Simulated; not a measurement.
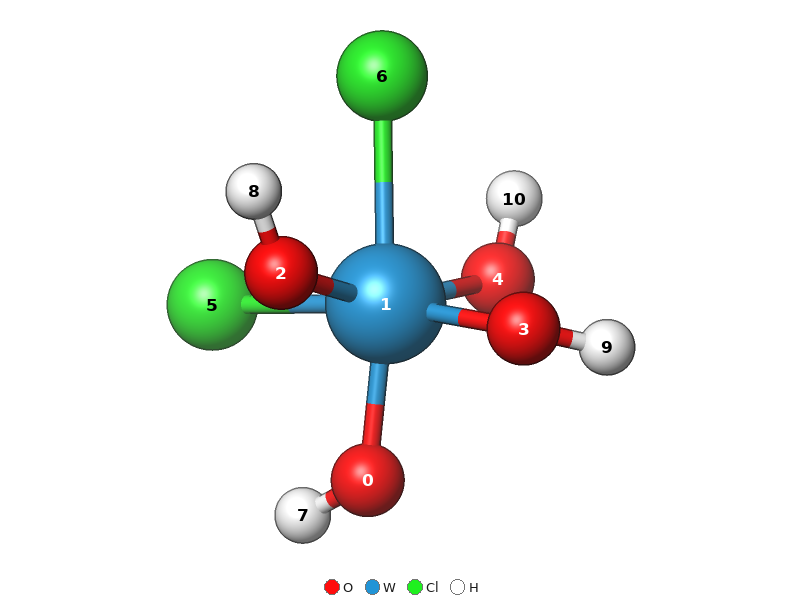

Starting geometry of the run. Atoms are numbered from 0, in the order of the input.

Input:

```yaml
crystal:
  periodic: [false, false, false]
  atoms:
    - {symbol: O, position_ang: [0.147694, -1.905077, 0.235231]}
    - {symbol: W, position_ang: [0.020340, -0.037517, 0.093536]}
    - {symbol: O, position_ang: [0.943722, 0.450785, 1.623019]}
    - {symbol: O, position_ang: [1.616816, -0.042657, -0.885878]}
    - {symbol: O, position_ang: [-0.946850, 0.057422, -1.506388]}
    - {symbol: Cl, position_ang: [-1.994613, -0.379956, 1.299725]}
    - {symbol: Cl, position_ang: [-0.472616, 2.316895, 0.088146]}
    - {symbol: H, position_ang: [-0.544813, -2.395265, 0.690461]}
    - {symbol: H, position_ang: [1.000026, 1.333562, 2.000239]}
    - {symbol: H, position_ang: [1.638278, -0.242038, -1.827093]}
    - {symbol: H, position_ang: [-1.407983, 0.843837, -1.811008]}
basis:
  gaussian: {orbitals: def2-SVP}
hamiltonian: {xc: {name: BLYP}, dispersion: d3bjatm}
md: {timestep: 0.5 fs, n_steps: 20, ensemble: nvt_langevin, temperature: 300, initial_velocities: maxwell_boltzmann, friction: 0.01, seed: 799}
```

It was started with:

```sh
dft run in.yaml --threads 2 --pin off --events-out ev --progress --plain --max-ram 31744MiB --backend cpu
```

Result (its end):

```
mean field -35114.63344881 eV, -1290.4389776903 hartree, gradient 1.6e-5 eV, S^2 0.000000; 1 other end points of the search recorded, 0 dependent functions left out
the calculation of the forces begins
reference -35114.63389329 eV, -1290.4389940247 hartree; 42, 42 occupied and 102, 102 virtual orbitals, 1501 factors
md step    20: t =    10.00 fs  T =   215.6 K  F+E_penalty+E_count = -35115.43412779 eV  E_kin = 0.306615 eV  (38 SCF iters, 7 dispersion substeps)
Total energy: -35115.43457227 eV, -1290.4684184344 hartree
Atom 0 at     0.088303    -1.934302     0.228558 Å, force     0.054361    -0.424198     0.288948 eV/Å
Atom 1 at     0.018649    -0.029124     0.094672 Å, force     0.050230    -0.681875    -0.976494 eV/Å
Atom 2 at     0.929067     0.446517     1.681444 Å, force     0.063746    -0.495851    -0.078823 eV/Å
Atom 3 at     1.667387    -0.039736    -0.869046 Å, force    -0.363397     0.182193     1.464806 eV/Å
Atom 4 at    -0.946738     0.088011    -1.546344 Å, force    -0.205044    -0.063852    -0.320039 eV/Å
Atom 5 at    -1.987956    -0.407363     1.304375 Å, force    -0.554952     0.150342     0.263085 eV/Å
Atom 6 at    -0.469620     2.324677     0.043898 Å, force     0.021177     0.565341     0.215068 eV/Å
Atom 7 at    -0.567641    -2.449935     0.762749 Å, force     0.304606     0.346370    -0.337193 eV/Å
Atom 8 at     1.000328     1.390632     1.863304 Å, force     0.131175     0.777036     0.419770 eV/Å
Atom 9 at     1.966078    -0.077293    -1.770249 Å, force     0.211799    -0.157064    -1.307715 eV/Å
Atom 10 at    -1.438826     0.814151    -1.993549 Å, force     0.286300    -0.198441     0.368586 eV/Å
Dipole moment:     0.237770    -0.033822    -0.447245 e Å
```

The calculation finished and met its thresholds.

Time and hardware: the run behind this (11 atoms in its input) needed 73 s of wall time on 2 threads (processor not recorded). The program was a development build.
